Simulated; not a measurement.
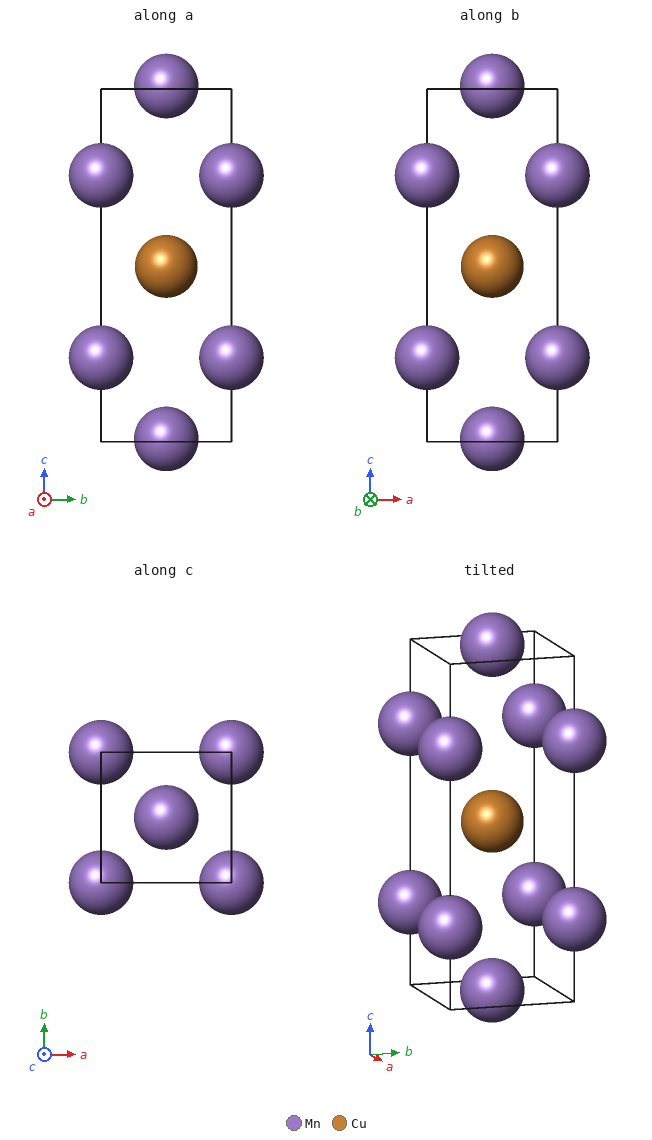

Spheres-only drawing of the structure, looking along the a axis, along the b axis, along the c axis and slightly off an axis. The outline marks the conventional unit cell.

Lattice parameters: a = 2.633 Å, b = 2.633 Å, c = 7.123 Å, α = 90.00°, β = 90.00°, γ = 90.00°. Put a along x and b in the xy plane.

Write down what is shown as a POSCAR file, with free fractional coordinates to two decimals.

```
Mn Cu
1.0
     2.633    0.000    0.000
     0.000    2.633    0.000
     0.000    0.000    7.123
Mn Cu
3 1
Direct
  0.00 0.00 0.76
  0.50 0.50 0.01
  0.00 0.00 0.24
  0.50 0.50 0.50
```

It derives from a structure type filled with these elements by a generator (whether the compound takes this form wasn't checked). Earlier steps of the study may have refined or changed the cell and positions. It was set up as input for a calculation with the program.

Time and hardware: the PBE cell relaxation behind this (4 atoms in its input) was stopped at its time limit after 58 min of wall time on one thread of Intel Xeon at 2.7 GHz, with a peak memory of 1.1 GiB. The host was shared, and the program was a development build.
